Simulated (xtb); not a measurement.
Run report: CH₅OSi, geometry relaxation (part 1 of 3)

System: CH₅OSi, multiplicity 2, SMILES C[SiH]O.
Method: GFN2-xTB (xtb 6.7.1 later snapshot).

The geometry comes from this level: PBE0-D4/def2-TZVP.

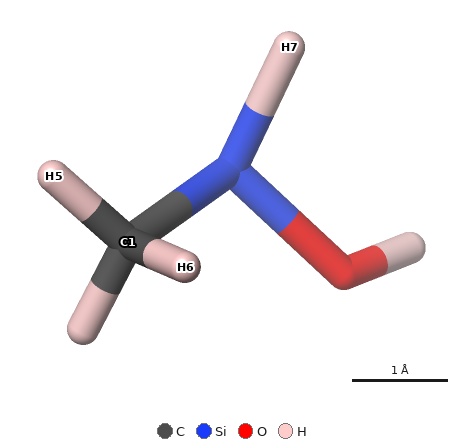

The starting structure (stick view, seen at a tilt; atoms are numbered from 1 in the order of the input).

**Input (geom.xyz)**
```
8
CH5OSi
C     -0.68820000     0.90180000    -0.09940000
Si     0.67030000    -0.32340000    -0.45840000
O      0.20120000    -1.75360000     0.23460000
H     -1.62860000     0.58900000    -0.55710000
H     -0.42470000     1.88700000    -0.49090000
H     -0.84160000     0.98640000     0.98070000
H      1.97460000     0.13290000     0.12940000
H      0.82890000    -2.47720000     0.20540000
```

**File detailed.inp**
```
$chrg 0
$spin 1
$end
```

Hardware: 1 thread of Arm Neoverse V1, 24 GiB of memory available, shared host.

Launch command:
```bash
xtb geom.xyz --gfn2 -I detailed.inp -o vtight -P 1 > geom.out 2> xtb.err
```

**The program's output**
```
* xtb version 6.7.1
   ID    Z sym.   atoms
    1    6 C      1
    2   14 Si     2
    3    8 O      3
    4    1 H      4-8

           -------------------------------------------------
          |                Calculation Setup                |
           -------------------------------------------------

          program call               : xtb geom.xyz --gfn2 -I detailed.inp -o vtight -P 1
          coordinate file            : geom.xyz
          omp threads                :                     1

           -------------------------------------------------
          |                 G F N 2 - x T B                 |
           -------------------------------------------------

      * Hamiltonian:
        H0-scaling (s, p, d)           1.850000    2.230000    2.230000
        zeta-weighting                 0.500000
      * Dispersion:
        s8                             2.700000
        a1                             0.520000
        a2                             5.000000
        s9                             5.000000
      * Repulsion:
        kExp                           1.500000    1.000000
        rExp                           1.000000
      * Coulomb:
        alpha                          2.000000
        third order                    shell-resolved
        anisotropic                    true
        a3                             3.000000
        a5                             4.000000
        cn-shift                       1.200000
        cn-exp                         4.000000
        max-rad                        5.000000

          ...................................................
          :                      SETUP                      :
          :.................................................:
          :  # basis functions                  23          :
          :  # atomic orbitals                  22          :
          :  # shells                           12          :
          :  # electrons                        19          :
          :  max. iterations                   250          :
          :  Hamiltonian                  GFN2-xTB          :
          :  restarted?                      false          :
          :  GBSA solvation                  false          :
          :  PC potential                    false          :
          :  electronic temp.          300.0000000     K    :
          :  accuracy                    1.0000000          :
          :  -> integral cutoff          0.2500000E+02      :
          :  -> integral neglect         0.1000000E-07      :
          :  -> SCF convergence          0.1000000E-05 Eh   :
          :  -> wf. convergence          0.1000000E-03 e    :
          :  Broyden damping             0.4000000          :
          :  net charge                          0          :
          :  unpaired electrons                  1          :
          ...................................................

 iter      E             dE          RMSdq      gap      omega  full diag
   1    -10.5468696 -0.105469E+02  0.532E+00    3.54       0.0  T
   2    -10.5544236 -0.755397E-02  0.322E+00    3.59       1.0  T
   3    -10.5556102 -0.118666E-02  0.100E+00    3.70       1.0  T
   4    -10.5557192 -0.108948E-03  0.565E-01    3.69       1.0  T
   5    -10.5557494 -0.301902E-04  0.147E-01    3.65       1.0  T
   6    -10.5557625 -0.131022E-04  0.108E-01    3.65       1.0  T
   7    -10.5557703 -0.784316E-05  0.269E-02    3.64       1.3  T
   8    -10.5557707 -0.402051E-06  0.116E-02    3.64       3.1  T
   9    -10.5557708 -0.709603E-07  0.599E-03    3.64       5.9  T
  10    -10.5557708 -0.622856E-07  0.119E-03    3.64      29.6  T
  11    -10.5557708 -0.226848E-09  0.470E-04    3.64      75.2  T
  12    -10.5557708 -0.386411E-10  0.145E-04    3.64     244.6  T

   *** convergence criteria satisfied after 12 iterations ***

         #    Occupation            Energy/Eh            Energy/eV
      -------------------------------------------------------------
         1        2.0000           -0.7319606             -19.9177
       ...           ...                  ...                  ...
         4        2.0000           -0.5344420             -14.5429
         5        2.0000           -0.4712673             -12.8238
         6        2.0000           -0.4638239             -12.6213
         7        2.0000           -0.4576393             -12.4530
         8        2.0000           -0.4538967             -12.3512
         9        2.0000           -0.3986069             -10.8466
        10        1.0000           -0.2727570              -7.4221 (HOMO)
        11                         -0.1388519              -3.7784 (LUMO)
        12                         -0.1326238              -3.6089
        13                         -0.0726782              -1.9777
        14                          0.0033763               0.0919
        15                          0.0101133               0.2752
       ...                                ...                  ...
        22                          0.7222152              19.6525
      -------------------------------------------------------------
                  HL-Gap            0.1339051 Eh            3.6437 eV
             Fermi-level           -0.2707432 Eh           -7.3673 eV

 SCC (total)                   0 d,  0 h,  0 min,  0.004 sec
 SCC setup                      ...        0 min,  0.000 sec (  1.761%)
 Dispersion                     ...        0 min,  0.000 sec (  0.853%)
 classical contributions        ...        0 min,  0.000 sec (  0.201%)
 integral evaluation            ...        0 min,  0.000 sec ( 13.302%)
 iterations                     ...        0 min,  0.002 sec ( 57.687%)
 molecular gradient             ...        0 min,  0.001 sec ( 22.907%)
 printout                       ...        0 min,  0.000 sec (  2.837%)

         :::::::::::::::::::::::::::::::::::::::::::::::::::::
         ::                     SUMMARY                     ::
         :::::::::::::::::::::::::::::::::::::::::::::::::::::
         :: total energy             -10.456787444300 Eh    ::
         :: gradient norm              0.026612798414 Eh/a0 ::
         :: HOMO-LUMO gap              3.643743832944 eV    ::
         ::.................................................::
         :: SCC energy               -10.555770061337 Eh    ::
         :: -> isotropic ES            0.033345866371 Eh    ::
         :: -> anisotropic ES          0.001015534927 Eh    ::
         :: -> anisotropic XC          0.002376704866 Eh    ::
         :: -> dispersion             -0.003451660957 Eh    ::
         :: repulsion energy           0.098982617037 Eh    ::
         :: add. restraining           0.000000000000 Eh    ::
         :: total charge               0.000000000000 e     ::
         :::::::::::::::::::::::::::::::::::::::::::::::::::::

      -----------------------------------------------------------
     |                   =====================                   |
     |                        A N C O P T                        |
     |                   =====================                   |
     |               Approximate Normal Coordinate               |
     |                Rational Function Optimizer                |
      -----------------------------------------------------------

          ...................................................
          :                      SETUP                      :
          :.................................................:
          :   optimization level         verytight          :
          :   max. optcycles                   200          :
          :   ANC micro-cycles                  20          :
          :   degrees of freedom                18          :
          :.................................................:
          :   RF solver                   davidson          :
          :   write xtbopt.log                true          :
          :   linear?                        false          :
          :   energy convergence         0.1000000E-06 Eh   :
          :   grad. convergence          0.2000000E-03 Eh/α :
          :   maximum RF displ.          1.0000000          :
          :   Hlow (freq-cutoff)         0.1000000E-01      :
          :   Hmax (freq-cutoff)         5.0000000          :
          :   S6 in model hess.         20.0000000          :
          ...................................................

generating ANC from exact Hessian ...
Using Lindh-Hessian (1995)
 Shifting diagonal of input Hessian by    3.7351916259400209E-003
 Lowest  eigenvalues of input Hessian
    0.000000    0.000000    0.000000    0.000000    0.000000    0.000000
    0.010000    0.016031    0.019109    0.023003    0.042438    0.051281
    0.060308    0.103646    0.122096    0.124123    0.224315    0.356375
 Highest eigenvalues
    0.481041    0.961868    1.065568    1.070622    1.127385    1.609293

........................................................................
.............................. CYCLE    1 ..............................
........................................................................

 iter      E             dE          RMSdq      gap      omega  full diag
   1    -10.5557708 -0.105558E+02  0.213E-05    3.64       0.0  T
   2    -10.5557708 -0.135003E-12  0.137E-05    3.64    2586.6  T
   3    -10.5557708  0.124345E-13  0.603E-06    3.64    5868.0  T
     SCC iter.                  ...        0 min,  0.001 sec
     gradient                   ...        0 min,  0.001 sec
 * total energy  :   -10.4567874 Eh     change       -0.3110756E-10 Eh
   gradient norm :     0.0266122 Eh/α   predicted     0.0000000E+00 (-100.00%)
   displ. norm   :     0.1533925 α      lambda       -0.1747757E-02
   maximum displ.:     0.0957239 α      in ANC's #2, #4, #8, ...

........................................................................
.............................. CYCLE    2 ..............................
........................................................................

 iter      E             dE          RMSdq      gap      omega  full diag
   1    -10.5593713 -0.105594E+02  0.440E-01    3.62       0.0  T
   2    -10.5593862 -0.149159E-04  0.301E-01    3.62       1.0  T
   3    -10.5593889 -0.271279E-05  0.391E-02    3.62       1.0  T
   4    -10.5593900 -0.107164E-05  0.243E-02    3.62       1.5  T
   5    -10.5593901 -0.122398E-06  0.891E-03    3.63       4.0  T
   6    -10.5593901  0.368754E-10  0.589E-03    3.63       6.0  T
   7    -10.5593901 -0.269119E-07  0.257E-03    3.63      13.7  T
   8    -10.5593901 -0.265004E-08  0.564E-04    3.63      62.7  T
   9    -10.5593901 -0.579767E-10  0.123E-04    3.63     288.6  T
     SCC iter.                  ...        0 min,  0.001 sec
     gradient                   ...        0 min,  0.001 sec
 * total energy  :   -10.4578354 Eh     change       -0.1047947E-02 Eh
   gradient norm :     0.0098116 Eh/α   predicted    -0.8944387E-03 ( -14.65%)
   displ. norm   :     0.0615919 α      lambda       -0.3163842E-03
   maximum displ.:     0.0430317 α      in ANC's #3, #12, #7, ...

........................................................................
.............................. CYCLE    3 ..............................
........................................................................

 iter      E             dE          RMSdq      gap      omega  full diag
   1    -10.5612537 -0.105613E+02  0.122E-01    3.61       0.0  T
   2    -10.5612564 -0.269298E-05  0.817E-02    3.61       1.0  T
   3    -10.5612563  0.155068E-06  0.216E-02    3.62       1.6  T
   4    -10.5612569 -0.664649E-06  0.107E-02    3.62       3.3  T
   5    -10.5612570 -0.688199E-07  0.497E-03    3.62       7.1  T
   6    -10.5612570 -0.264318E-09  0.265E-03    3.62      13.3  T
   7    -10.5612570 -0.326057E-08  0.749E-04    3.62      47.2  T
   8    -10.5612570 -0.276961E-09  0.211E-04    3.62     167.3  T
     SCC iter.                  ...        0 min,  0.001 sec
     gradient                   ...        0 min,  0.001 sec
 * total energy  :   -10.4580195 Eh     change       -0.1841459E-03 Eh
   gradient norm :     0.0053798 Eh/α   predicted    -0.1587904E-03 ( -13.77%)
   displ. norm   :     0.0551670 α      lambda       -0.9500742E-04
   maximum displ.:     0.0345144 α      in ANC's #3, #1, #2, ...

........................................................................
.............................. CYCLE    4 ..............................
........................................................................

 iter      E             dE          RMSdq      gap      omega  full diag
   1    -10.5615352 -0.105615E+02  0.677E-02    3.59       0.0  T
   2    -10.5615355 -0.292825E-06  0.437E-02    3.59       1.0  T
   3    -10.5615356 -0.541434E-07  0.108E-02    3.59       3.3  T
   4    -10.5615357 -0.685660E-07  0.522E-03    3.59       6.8  T
   5    -10.5615357 -0.109886E-08  0.227E-03    3.59      15.6  T
   6    -10.5615357 -0.265603E-08  0.687E-04    3.59      51.5  T
   7    -10.5615357 -0.207503E-09  0.232E-04    3.59     152.3  T
     SCC iter.                  ...        0 min,  0.001 sec
     gradient                   ...        0 min,  0.001 sec
 * total energy  :   -10.4580893 Eh     change       -0.6972644E-04 Eh
   gradient norm :     0.0043278 Eh/α   predicted    -0.4764872E-04 ( -31.66%)
   displ. norm   :     0.0688148 α      lambda       -0.8955491E-04
   maximum displ.:     0.0465767 α      in ANC's #3, #1, #4, ...
```

Cost: the xtb run behind this (8 atoms in its input) took 0.06 s of wall time on one thread of Arm Neoverse V1. The machine was shared with other jobs, which can slow a run.
